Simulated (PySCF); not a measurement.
# C4H5FGeO2: what the fields show

```xyz
13

C    -2.1414    0.4857    0.4191
C    -1.2400   -0.6053   -0.0784
O    -1.6208   -1.6317   -0.5882
C     0.1998   -0.3181    0.1094
C     1.2994   -1.0311   -0.1959
F     1.4263   -2.2238   -0.7656
Ge    2.4188    0.4059    0.5362
O     0.6061    0.8620    0.6931
H    -1.8989    1.4119   -0.0982
H    -3.1817    0.2202    0.2550
H    -1.9536    0.6491    1.4784
H     3.0801    1.4373   -0.3447
H     3.0016    0.3385    1.9263
```

Geometry: GFN2-xTB.

The calculation used PySCF, PBE0/def2-SVPD, SCF density, gas phase.

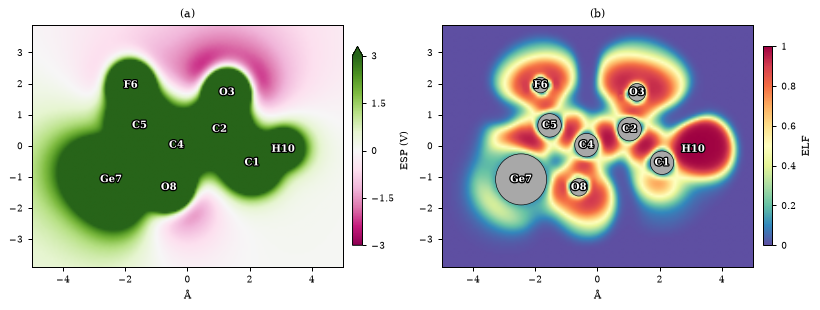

Figure 1. (a) electrostatic potential; (b) ELF on the plane of atoms C5, C4 and O8. Grey discs cover the atomic cores in the ELF map.

Q: Interpret the plot.

A: The section cuts through C, O, F, Ge and H sites. C–O (1.21 Å): the ELF peaks at about 0.85 between the atoms: a short, multiple covalent bond. C–F (1.33 Å): the ELF peaks at about 0.85 between the atoms; a polar covalent bond. C–C (1.35 Å): the ELF peaks at about 0.90 between the atoms (localised, covalent bonding). Ge–O (1.88 Å): the ELF peaks at about 0.85 in the valence shell of O, 0.6 Å from its nucleus, and is about 0.35 at the midpoint. C–Ge (1.96 Å): the ELF peaks at about 0.85 in the valence shell of C, 0.7 Å from its nucleus, and is about 0.65 at the midpoint. The ELF also peaks beside O8, F6 and O3, away from the bonds: lone-pair regions. In this plane, outside the dense part of the molecule, the potential is most negative (−2.2 V) near O3.

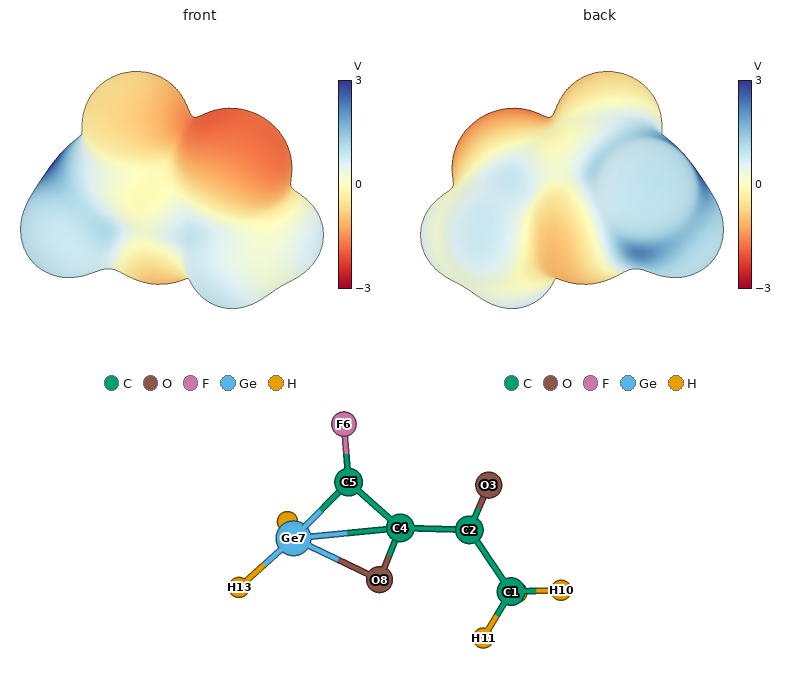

Figure 2. The electrostatic potential painted on the density surface at 0.002 e/bohr³, seen from the front and from behind; the colour scale runs from red (negative) to blue (positive). The bare structure is drawn below in the same view.

Q: Which sites attract a positive test charge, and which a negative one?

A: A positive charge is drawn to the negative regions and a negative charge to the positive ones. The most negative region (about −1.9 V, or −44 kcal/mol for a unit charge) lies over O3, the most positive (about +2.8 V, or +65 kcal/mol for a unit charge) over Ge7. O3 is a likely acceptor of a hydrogen bond.

Timing: the TDDFT PBE0/def2-SVPD run behind this (13 atoms in its input) took 2.2 min on one thread of Intel Xeon at 2.5 GHz, with a peak memory of 0.93 GiB. The host was shared with other jobs.
